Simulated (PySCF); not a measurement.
**C$_{8}$H$_{11}$ (SMILES CC1=C[C]=CC1(C)C) (doublet): density, localisation and related maps**

```csv
atom,x (Å),y (Å),z (Å)
C,1.9410,-0.6370,0.3634
C,0.9289,0.3826,-0.0194
C,1.1441,1.6639,-0.3596
C,-0.1312,2.2685,-0.6502
C,-1.1400,1.4323,-0.5102
C,-0.5615,0.0825,-0.0762
C,-0.8889,-0.9830,-1.1210
C,-1.1177,-0.3068,1.2924
H,2.9397,-0.2076,0.3382
H,1.7476,-1.0113,1.3693
H,1.9087,-1.4858,-0.3204
H,2.0893,2.1730,-0.4135
H,-2.1909,1.5853,-0.6527
H,-0.4680,-1.9427,-0.8265
H,-1.9666,-1.0937,-1.2195
H,-0.4767,-0.7008,-2.0873
H,-0.8668,0.4525,2.0298
H,-0.7005,-1.2599,1.6125
H,-2.2001,-0.4027,1.2435
```

Geometry: GFN2-xTB.

Method: PySCF, UKS B3LYP, pcH-1 on C H, non-relativistic, mean-field spin-orbit, GIAO.

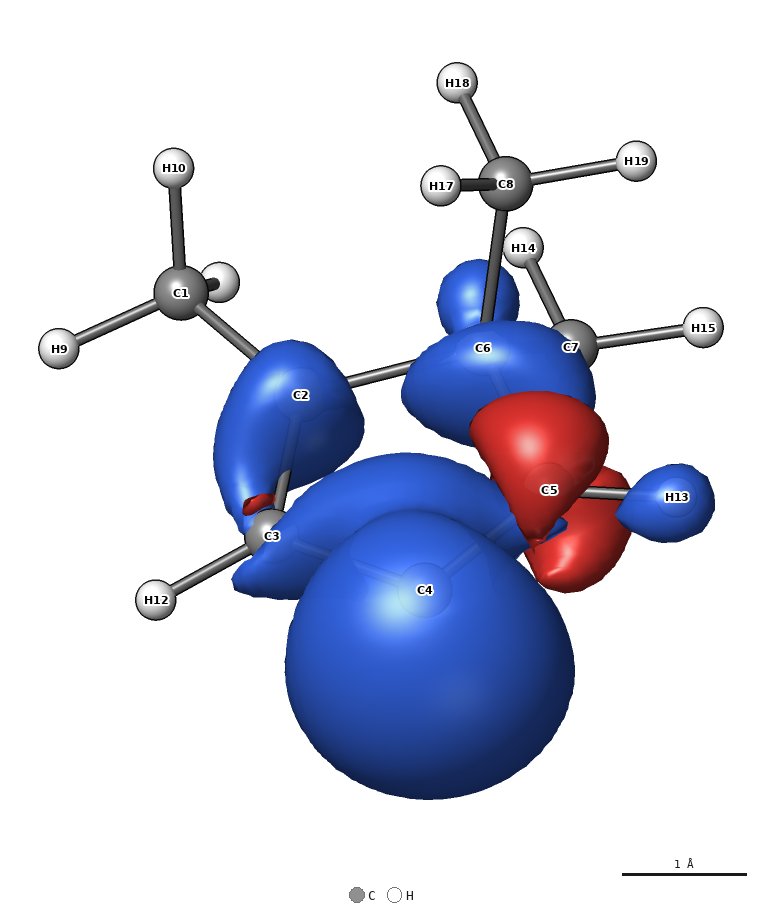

Figure 1. Isosurfaces of the spin density (α minus β) at +0.015 (blue) and −0.015 e/Å³ (red), seen at a tilt.

Question: Describe the spin distribution.

Answer: The unpaired spin (1 electron) lies mostly on C4 (about 0.8), in electrons by Hirshfeld's partition.

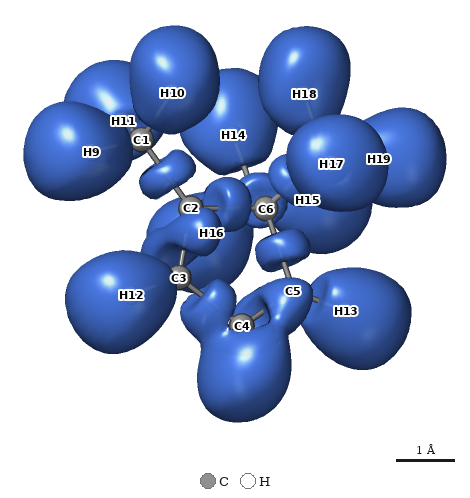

Figure 2. Isosurface of the ELF at 0.75 (blue), seen at a tilt. Core shells and regions of very low density are left out.

Question: What do the ELF domains correspond to?

Answer: The ELF exceeds this value in six regions between bonded C–C atoms (shared pairs), eleven regions around hydrogen nuclei and one region on C in which the atom's valence shell and bonds are merged. Along the contacts the grid gives the following. C–C (1.32 Å): the ELF peaks at about 0.90 between the atoms (a multiple bond). C–H (1.07 Å): the ELF climbs to about 1 towards the hydrogen, as it does in any bond to H; an ordinary covalent bond to hydrogen.

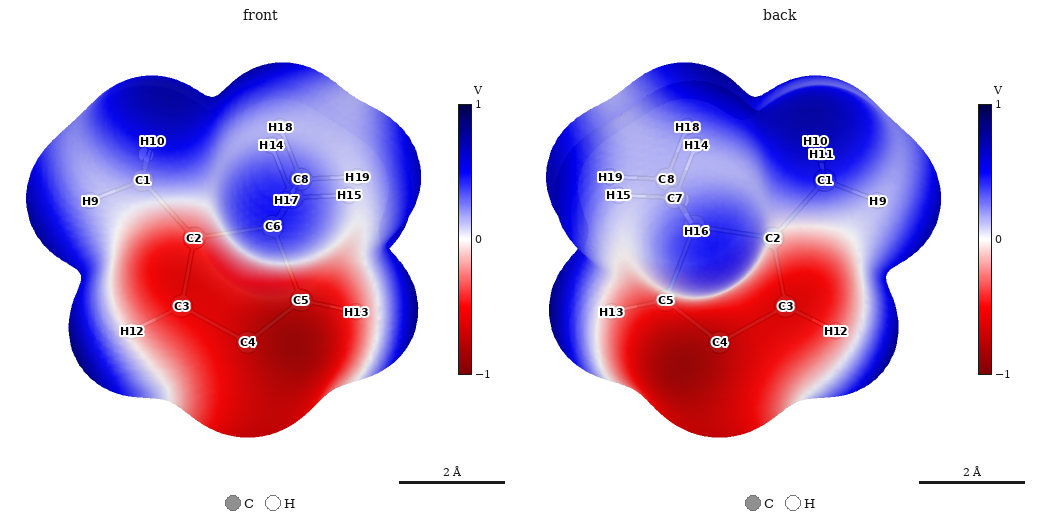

Figure 3. The electrostatic potential painted on the density surface at 0.002 e/bohr³, seen from the front and from behind; the colour scale runs from red (negative) to blue (positive).

Question: Which sites attract a positive test charge, and which a negative one?

Answer: A positive charge is drawn to the negative regions and a negative charge to the positive ones. The most negative region (about −0.9 V, or −21 kcal/mol for a unit charge) lies over C4 and C5, the most positive (about +0.8 V, or +18 kcal/mol for a unit charge) over H12 and H13.

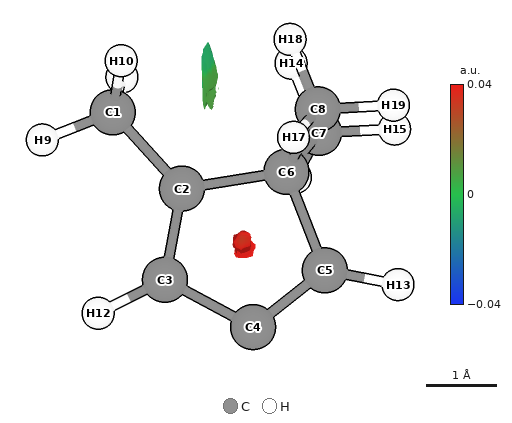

Figure 4. Non-covalent interaction (NCI) plot: the surface where the reduced density gradient is 0.5, for densities under 0.05 a.u., coloured by sign(λ₂)ρ; seen across its widest extent.

Question: What holds or crowds the atoms apart from the covalent bonds?

Answer:
- Between H10 and C1 on one side and H18 and C8 on the other: a weak contact, attractive (blue-green) on one side and crowded (olive to red) on the other
- Between H11 and C1 on one side and H14 and C7 on the other: a weak contact, attractive (blue-green) on one side and crowded (olive to red) on the other
- Inside the ring or cage of C2, C3, C4, C5 and C6: steric crowding (red) (×2)

Run time: the PySCF run behind this (19 atoms in its input) took 1.7 min of wall time on one thread of Arm Neoverse V1, with a peak memory of 0.98 GiB. The host was shared with other jobs, which can slow a run.
